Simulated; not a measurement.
System: InAs.

Input

```
crystal:
  lattice:
    - [4.283653, 0.0, 0.0]
    - [-2.1418265, 3.709752319, 0.0]
    - [0.0, 0.0, 6.995176]
  atoms:
    - { symbol: In, position: [0.3333333333, 0.6666666667, 0.0] }
    - { symbol: In, position: [0.6666666667, 0.3333333333, 0.5] }
    - { symbol: As, position: [0.3333333333, 0.6666666667, 0.375] }
    - { symbol: As, position: [0.6666666667, 0.3333333333, 0.875] }
scf:
  occupations: { method: gaussian, width: 0.01 }
  n_extra_bands: 10
output:
  eigenvalues: true
  eigenstates:
    kpoints:
      - [0, 0, 0]
      - [0.5, 0, 0]
      - [0, 0, 0.5]
      - [0.5, 0, 0.5]
      - [0.3333333333333, 0.3333333333333, 0]
      - [0.3333333333333, 0.3333333333333, 0.5]
      - [0.3333, 0, 0]
      - [0.02, 0, 0]
      - [0, 0, 0.04]
      - [0.04, 0, 0]
      - [0, 0, 0.08]
    e_range: [-4, 4]
  write_density: true
  write_potential: true
  elf: true
  volumetric_format: npy
hamiltonian:
  xc: hse06
  pseudopotentials: { kind: paw_fr }
kpoints:
  mp_grid: { grid: [6, 6, 4] }
magnetization:
  noncollinear: true
  spin_orbit: true
```

Run with:

```sh
dft run input.yaml --threads 12 --pin off --max-ram 24576MiB --backend cpu --events-out ev --progress --plain --runs-dir out
```

Below, planes, directions and counts refer to the conventional cell (a = 4.28 Å, b = 4.28 Å, c = 7.00 Å, α = 90.00°, β = 90.00°, γ = 120.00°).

Space group P6₃mc; a generated structure, not necessarily the stable one.

Computed with DFT HSE06, spin-orbit coupling, plane waves, PAW.

**Predict the valence pseudo-density and electron localisation function between the atoms.**

In–As (2.62 Å): the density is about 0.42 e/Å³ at the midpoint; the ELF peaks at about 0.75 between the atoms, as expected for localised, covalent bonding.

**Does the calculation give a band gap?**

It is gapped, with a Kohn–Sham gap of 0.44 eV on the k-point mesh, an upper bound to the gap of this method.

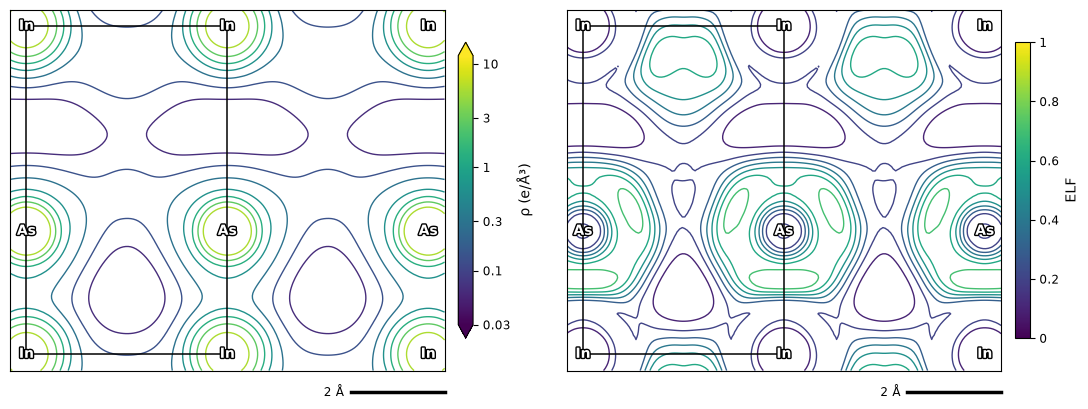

Computed valence pseudo-density and electron localisation function on the (010) plane of the conventional cell, in this order. 

The HSE06 single point with spin-orbit coupling behind this (4 atoms in its input) took 12 min on 12 threads of Arm Neoverse N1, with a peak memory of 8.6 GiB. The host was shared, and the program was a development build.
